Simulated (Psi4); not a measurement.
**H$_{2}$: geometry relaxation (part 1 of 2)**

The run: geometry relaxation of H$_{2}$, SMILES [H][H]. Method and program: PBE/6-31G*, RKS (Psi4 1.11).

The geometry comes from this level: PBE0-D4/def2-TZVP.

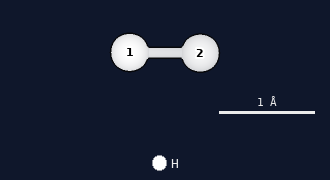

The input geometry (ball-and-stick view, seen on its broad side; atoms are numbered from 1 in the order of the input). Bond lengths as drawn: H–H 0.75 Å.

### The input (h2.in)
```
memory 1600 mb

molecule {
  0 1
  H      0.60338955    -0.18746083     0.31274967
  H     -0.60338955     0.18746083    -0.31274967
  units bohr
  symmetry c1
}

set {
  basis                6-31G*
  puream               true
  scf_type             pk
  dft_radial_points    250
  dft_spherical_points 1202
  g_convergence        gau_tight
  geom_maxiter         50
}

optimize("pbe")
print_variables()
```

Machine: 1 thread of Intel Xeon @ 2.90GHz (Ice Lake), 64 GiB of memory available, shared host.

Launch command:
```bash
psi4 -i h2.in -o h2.out -n 1
```

### What the program printed
```
Psi4 1.11 release

gradient() will perform analytic gradient computation.

   => Loading Basis Set <=

    Name: 6-31G*
    Role: ORBITAL
    Keyword: BASIS

         ---------------------------------------------------------
                                   SCF
                              RKS Reference
                        1 Threads,   1525 MiB Core
         ---------------------------------------------------------

  ==> Geometry <==

    Molecular point group: c1
    Full point group: D_inf_h

    Geometry (in Bohr), charge = 0, multiplicity = 1:

       Center              X                  Y                   Z               Mass
    ------------   -----------------  -----------------  -----------------  -----------------
         H            0.705005580062    -0.000000000000     0.000000000000     1.007825032230
         H           -0.705005580062     0.000000000000    -0.000000000000     1.007825032230

  Running in c1 symmetry.

  Rotational constants: A = ************  B =     60.08886  C =     60.08886 [cm^-1]
  Rotational constants: A = ************  B = 1801418.78914  C = 1801418.78914 [MHz]
  Nuclear repulsion =    0.709214244738328

  Charge       = 0
  Multiplicity = 1
  Electrons    = 2
  Nalpha       = 1
  Nbeta        = 1

  ==> Algorithm <==

  SCF Algorithm Type is PK.
  DIIS enabled.
  MOM disabled.
  Fractional occupation disabled.
  Guess Type is SAD.
  Energy threshold   = 1.00e-08
  Density threshold  = 1.00e-08
  Integral threshold = 1.00e-12

  ==> Primary Basis <==

  Basis Set: 6-31G*
    Blend: 6-31G*
    Number of shells: 4
    Number of basis functions: 4
    Number of Cartesian functions: 4
    Spherical Harmonics?: true
    Max angular momentum: 0

  ==> DFT Potential <==

   => LibXC <=

    Version 7.1.2

   => Composite Functional: PBE <=

    PBE GGA Exchange-Correlation Functional

    Deriv               =              1
    GGA                 =           TRUE
    Meta                =          FALSE

    Exchange Hybrid     =          FALSE
    MP2 Hybrid          =          FALSE

   => Exchange Functionals <=

    1.0000     XC_GGA_X_PBE

   => Correlation Functionals <=

    1.0000     XC_GGA_C_PBE

   => LibXC Density Thresholds  <==

    XC_GGA_C_PBE:  1.00E-12
    XC_GGA_X_PBE:  1.00E-15

   => Molecular Quadrature <=

    Radial Scheme          =       TREUTLER
    Pruning Scheme         =           NONE
    Nuclear Scheme         =       TREUTLER

    Blocking Scheme        =         OCTREE
    BS radius alpha        =              1
    Pruning alpha          =              1
    Radial Points          =            250
    Spherical Points       =           1202
    Total Points           =         581924
    Total Blocks           =           4038
    Max Points             =            256
    Max Functions          =              4
    Weights Tolerance      =       1.00E-15

  ==> Integral Setup <==

  Using in-core PK algorithm.
   Calculation information:
      Number of atoms:                   2
      Number of AO shells:               4
      Number of primitives:              8
      Number of atomic orbitals:         4
      Number of basis functions:         4

      Integral cutoff                 1.00e-12
      Number of threads:                 1

  Performing in-core PK
  Using 110 doubles for integral storage.
  We computed 55 shell quartets total.
  Whereas there are 55 unique shell quartets.

  ==> DiskJK: Disk-Based J/K Matrices <==

    J tasked:                  Yes
    K tasked:                   No
    wK tasked:                  No
    Memory [MiB]:             1074
    Schwarz Cutoff:          1E-12

  Cached 100.0% of DFT collocation blocks in 0.069 [GiB].

  Minimum eigenvalue in the overlap matrix is 9.7491283561E-02.
  Reciprocal condition number of the overlap matrix is 3.4409967823E-02.
    Using symmetric orthogonalization.

  ==> Pre-Iterations <==

  SCF Guess: Superposition of Atomic Densities via on-the-fly atomic UHF (no occupation information).

   -------------------------
    Irrep   Nso     Nmo
   -------------------------
     A          4       4
   -------------------------
    Total       4       4
   -------------------------

  ==> Iterations <==

                        Total Energy        Delta E     RMS |[F,P]|

   @RKS iter SAD:    -0.95759693395996   -9.57597e-01   0.00000e+00
   @RKS iter   1:    -1.15675708650562   -1.99160e-01   1.93859e-02 ADIIS/DIIS
   @RKS iter   2:    -1.16163420593679   -4.87712e-03   4.90866e-03 ADIIS/DIIS
   @RKS iter   3:    -1.16196449102544   -3.30285e-04   4.00548e-05 DIIS
   @RKS iter   4:    -1.16196451304466   -2.20192e-08   5.55891e-08 DIIS
   @RKS iter   5:    -1.16196451304470   -3.90799e-14   5.35361e-11 DIIS
  Energy and wave function converged.

  ==> Post-Iterations <==

   Electrons on quadrature grid:
      Ntotal   =    2.0000000000 ; deviation = -4.745e-13

    Orbital Energies [Eh]
    ---------------------

    Doubly Occupied:

       1A     -0.380046

    Virtual:

       2A      0.078134     3A      0.554759     4A      1.052367

    Final Occupation by Irrep:
              A
    DOCC [     1 ]
    NA   [     1 ]
    NB   [     1 ]

  @RKS Final Energy:    -1.16196451304470

   => Energetics <=

    Nuclear Repulsion Energy =              0.7092142447383283
    One-Electron Energy =                  -2.4889845802001433
    Two-Electron Energy =                   1.3065555860020974
    DFT Exchange-Correlation Energy =      -0.6887497635849803
    Empirical Dispersion Energy =           0.0000000000000000
    VV10 Nonlocal Energy =                  0.0000000000000000
    Total Energy =                         -1.1619645130446981

Computation Completed

Properties will be evaluated at   0.000000,   0.000000,   0.000000 [a0]

Properties computed using the SCF density matrix

 Multipole Moments:

 ------------------------------------------------------------------------------------
     Multipole            Electronic (a.u.)      Nuclear  (a.u.)        Total (a.u.)
 ------------------------------------------------------------------------------------

 L = 1.  Multiply by 2.5417464519 to convert [e a0] to [Debye]
 Dipole X            :          0.0000000            0.0000000            0.0000000
 Dipole Y            :         -0.0000000            0.0000000           -0.0000000
 Dipole Z            :          0.0000000            0.0000000            0.0000000
 Magnitude           :                                                    0.0000000

 ------------------------------------------------------------------------------------

	total time  =          5 seconds =       0.08 minutes

         ------------------------------------------------------------
                                   SCF GRAD
         ------------------------------------------------------------

  ==> Geometry <==

    Molecular point group: c1
    Full point group: D_inf_h

    Geometry (in Bohr), charge = 0, multiplicity = 1:

       Center              X                  Y                   Z               Mass
    ------------   -----------------  -----------------  -----------------  -----------------
         H            0.705005580062    -0.000000000000     0.000000000000     1.007825032230
         H           -0.705005580062     0.000000000000    -0.000000000000     1.007825032230

  Nuclear repulsion =    0.709214244738328

  ==> Basis Set <==

  Basis Set: 6-31G*
    Blend: 6-31G*
    Number of shells: 4
    Number of basis functions: 4
    Number of Cartesian functions: 4
    Spherical Harmonics?: true
    Max angular momentum: 0

  ==> DirectJKGrad: Integral-Direct SCF Gradients <==

    Gradient:                    1
    J tasked:                  Yes
    K tasked:                   No
    wK tasked:                  No
    Integrals threads:           1
    Schwarz Cutoff:          1E-12

   => Molecular Quadrature <=

    Radial Scheme          =       TREUTLER
    Pruning Scheme         =           NONE
    Nuclear Scheme         =       TREUTLER

    Blocking Scheme        =         OCTREE
    BS radius alpha        =              1
    Pruning alpha          =              1
    Radial Points          =            250
    Spherical Points       =           1202
    Total Points           =         581924
    Total Blocks           =           4038
    Max Points             =            256
    Max Functions          =              4
    Weights Tolerance      =       1.00E-15

  -Total Gradient:
     Atom            X                  Y                   Z
    ------   -----------------  -----------------  -----------------
       1       -0.002989683129     0.000000000000    -0.000000000000
       2        0.002989683129    -0.000000000000     0.000000000000

	total time  =          0 seconds =       0.00 minutes

    			-----------------------------------------

    			 OPTKING 3.0: for geometry optimizations

    			        with contributions from

    			-----------------------------------------

	                            ===> Fragment 1 <==

	 Z (Atomic Numbers)          Masses                          Geom
	       1.000000             1.007825          0.70500558 -0.00000000  0.00000000
	       1.000000             1.007825         -0.70500558  0.00000000 -0.00000000

	 - Coordinate -           - BOHR/RAD -       - ANG/DEG -
	 R(1,2)           =         1.410011           0.746146

	        --- Internal Coordinate Step in ANG or DEG, aJ/ANG or AJ/DEG ---
	-------------------------------------------------------------------------------
	           Coordinate      Previous         Force          Change          New
	           ----------      --------        ------          ------        ------
	               R(1,2)       0.74615        0.02463        0.00413       0.75027
	-------------------------------------------------------------------------------

	                                 ==> Convergence Check <==

	Measures of convergence in internal coordinates in au.

	Criteria marked as inactive (o), active & met (*), and active & unmet ( ).

	----------------------------------------------------------------------------------------------~
	   Step    Total Energy     Delta E     Max Force     RMS Force      Max Disp      RMS Disp   ~
	----------------------------------------------------------------------------------------------~
	  Convergence Criteria              o    1.50e-05 *    1.00e-05 *    6.00e-05 *    4.00e-05 *~
	----------------------------------------------------------------------------------------------~
	     1      -1.16196451   -1.16e+00 o    2.99e-03      2.99e-03      7.80e-03      7.80e-03    ~
	----------------------------------------------------------------------------------------------

Next Geometry in Ang
	Fragment 1 (Ang)

	    H   0.3751370118  -0.0000000000   0.0000000000
	    H  -0.3751370118   0.0000000000  -0.0000000000

    Structure for next step:
    Molecular point group: c1
    Full point group: D_inf_h

    Geometry (in Bohr), charge = 0, multiplicity = 1:

    H            0.708906211769    -0.000000000000     0.000000000000
    H           -0.708906211769     0.000000000000    -0.000000000000

gradient() will perform analytic gradient computation.

  ==> Geometry <==

    Molecular point group: c1
    Full point group: D_inf_h

    Geometry (in Bohr), charge = 0, multiplicity = 1:

       Center              X                  Y                   Z               Mass
    ------------   -----------------  -----------------  -----------------  -----------------
         H            0.708906211769    -0.000000000000     0.000000000000     1.007825032230
         H           -0.708906211769     0.000000000000    -0.000000000000     1.007825032230

  Running in c1 symmetry.

  Rotational constants: A = ************  B =     59.42943  C =     59.42943 [cm^-1]
  Rotational constants: A = ************  B = 1781649.34823  C = 1781649.34823 [MHz]
  Nuclear repulsion =    0.705311918134342

  Charge       = 0
  Multiplicity = 1
  Electrons    = 2
  Nalpha       = 1
  Nbeta        = 1

  ==> Algorithm <==

  SCF Algorithm Type is PK.
  DIIS enabled.
  MOM disabled.
  Fractional occupation disabled.
  Guess Type is READ.
  Energy threshold   = 1.00e-08
  Density threshold  = 1.00e-08
  Integral threshold = 1.00e-12

   => Molecular Quadrature <=

    Radial Scheme          =       TREUTLER
    Pruning Scheme         =           NONE
    Nuclear Scheme         =       TREUTLER

    Blocking Scheme        =         OCTREE
    BS radius alpha        =              1
    Pruning alpha          =              1
    Radial Points          =            250
    Spherical Points       =           1202
    Total Points           =         581934
    Total Blocks           =           4032
    Max Points             =            256
    Max Functions          =              4
    Weights Tolerance      =       1.00E-15

   => Loading Basis Set <=

    Name: 6-31G*
    Role: ORBITAL
    Keyword: BASIS

  Reading orbitals from file scr/h2.default.2325801.180.npy, no projection.

  ==> DiskJK: Disk-Based J/K Matrices <==

    J tasked:                  Yes
    K tasked:                   No
    wK tasked:                  No
    Memory [MiB]:             1074
    Schwarz Cutoff:          1E-12

  Cached 100.0% of DFT collocation blocks in 0.069 [GiB].

  Minimum eigenvalue in the overlap matrix is 9.8339678776E-02.
  Reciprocal condition number of the overlap matrix is 3.4756725547E-02.
    Using symmetric orthogonalization.

  ==> Pre-Iterations <==

  SCF Guess: Orbitals guess was supplied from a previous computation.

   -------------------------------------------------------
    Irrep   Nso     Nmo     Nalpha   Nbeta   Ndocc  Nsocc
   -------------------------------------------------------
     A          4       4       1       1       1       0
   -------------------------------------------------------
    Total       4       4       1       1       1       0
   -------------------------------------------------------

  ==> Iterations <==

                        Total Energy        Delta E     RMS |[F,P]|

   @RKS iter   0:    -1.16079706090380   -1.16080e+00   2.65872e-04
   @RKS iter   1:    -1.16197652235952   -1.17946e-03   9.08199e-05 DIIS
   @RKS iter   2:    -1.16197662874157   -1.06382e-07   2.23118e-05 DIIS
   @RKS iter   3:    -1.16197663557436   -6.83279e-09   4.10385e-10 DIIS
  Energy and wave function converged.

  ==> Post-Iterations <==

   Electrons on quadrature grid:
      Ntotal   =    2.0000000000 ; deviation = -4.663e-13

    Final Occupation by Irrep:
              A
    DOCC [     1 ]
    NA   [     1 ]
    NB   [     1 ]

  @RKS Final Energy:    -1.16197663557436

   => Energetics <=
```

Time and hardware: the Psi4 run behind this (2 atoms in its input, 3 SCF iterations) took 15 s of wall time on one thread of Intel Xeon Platinum 8375C (Ice Lake). The machine was shared with other jobs, which can slow a run.
